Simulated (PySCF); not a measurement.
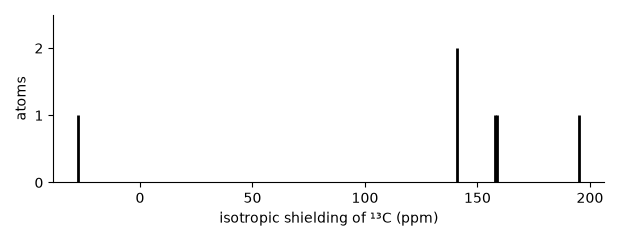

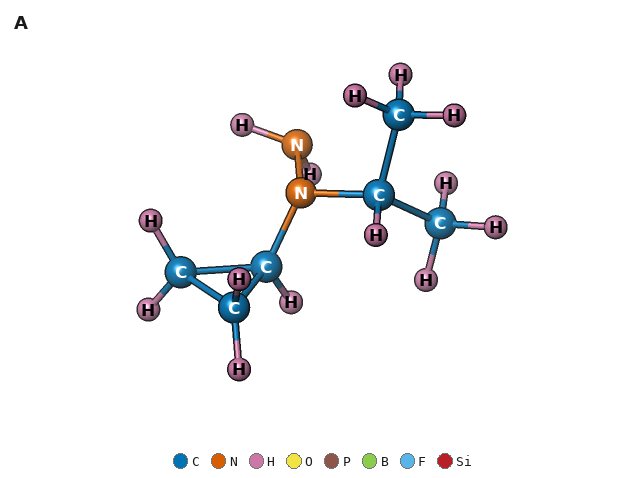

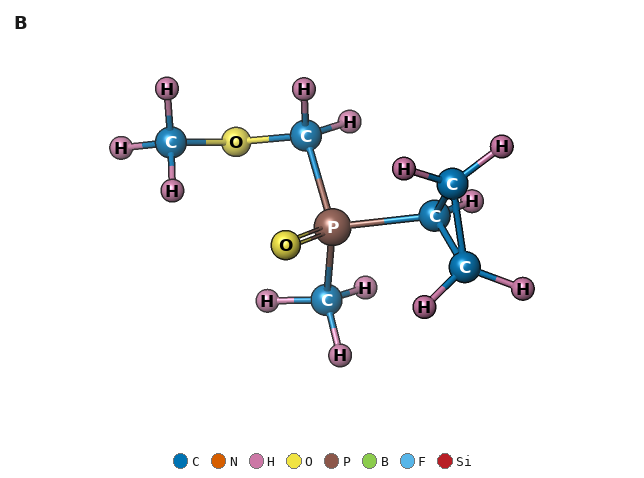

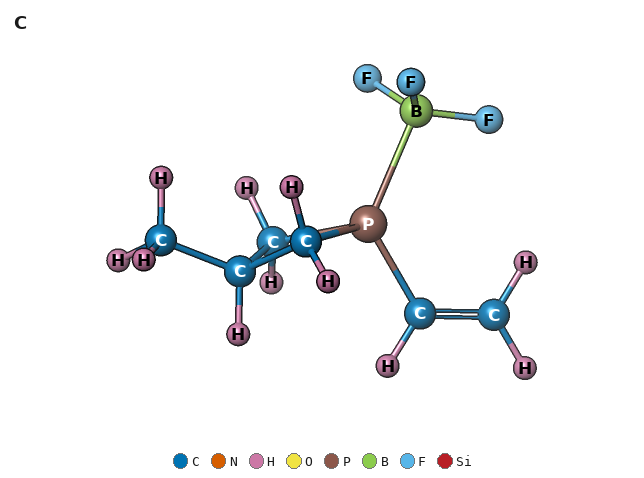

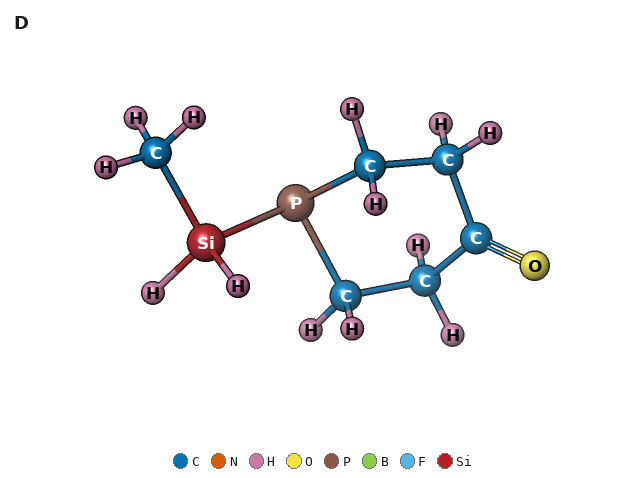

The sticks are computed shieldings of one of the molecules, for one fixed geometry (GFN2-xTB) with near-equal lines merged to their mean. Low shielding means a high chemical shift. Method: GIAO PBE0/pcSseg-1 NMR shielding, non-relativistic, gas phase (PySCF 2.14.0).

Match the spectrum to a structure.

Answer. D, `C[SiH2]P1CCC(=O)CC1`. Its 6 C atoms give lines at −27.5, 140.9 (2 atoms), 158.0, 158.9, 195.2 ppm.

The geometry is semi-empirical. Around B, P, Si such bond lengths and angles can be off by a tenth of an ångström or more and by several degrees, and values that hang on the shape move with them.

Run times: 4 timed runs behind this (PBE0/pcSseg-1 NMR shielding; inputs of 22 atoms) took 91 s to 2.6 min of wall time each, on one thread (processor not recorded).
